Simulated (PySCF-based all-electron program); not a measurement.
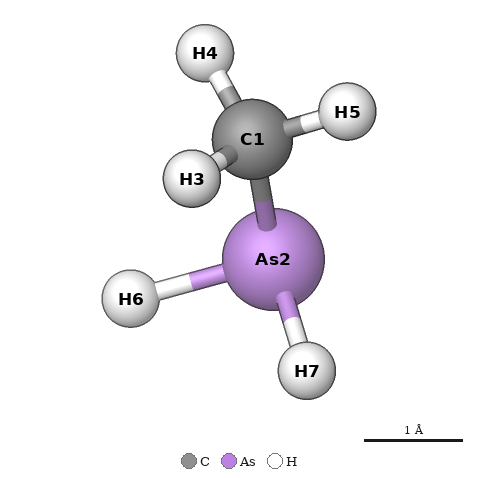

The picture comes from a calculation with PySCF-based all-electron program.

Orthographic view with a scale bar. Geometry: a fixed input geometry, not necessarily a minimum.

Give an XYZ file in the frame of the picture: x to the right, y up, z towards the viewer, origin at the mean of the atomic positions.

```xyz
7
CH5As
C    0.09   0.64   0.31
As   0.30  -0.59  -0.96
H   -0.53   0.24   1.11
H   -0.40   1.52  -0.11
H    1.06   0.92   0.72
H   -1.16  -0.99  -1.04
H    0.65  -1.73  -0.02
```
